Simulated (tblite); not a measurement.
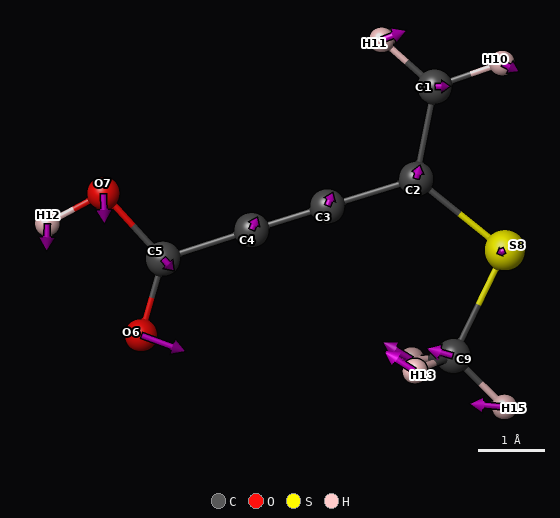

A relaxation of C$_{6}$H$_{6}$O$_{2}$S (charge +1, multiplicity 2). The starting structure is drawn; purple arrows show the displacements, magnified 2 times. The two geometries are superimposed by the best rigid fit.

Style: ball-and-stick. Shown face on.

Level of theory: GFN2-xTB geometry optimisation, gas phase in tblite. 

> Describe the change and its energy.

The largest move after the best rigid fit is that of an O atom, 0.38 Å. By element the largest moves are O 0.38 Å, H 0.29 Å, C 0.23 Å, S 0.07 Å. Near-neighbour distances that change, for instance: C–C 1.442 → 1.354 Å, C–O 1.352 → 1.312 Å, C–C 1.419 → 1.457 Å, C–S 1.736 → 1.759 Å. Bond angles that change, for instance: C–O–H 103.9° → 112.3°, C–C–C 178.7° → 171.5°, C–C–S 124.0° → 118.1°. After 52 geometry steps the energy has fallen by 0.301 eV.

The GFN2-xTB geometry optimisation behind this (15 atoms in its input) took 0.41 s of wall time on one thread of Arm Neoverse V1, with a peak memory of 0.17 GiB. The host was shared with other jobs.
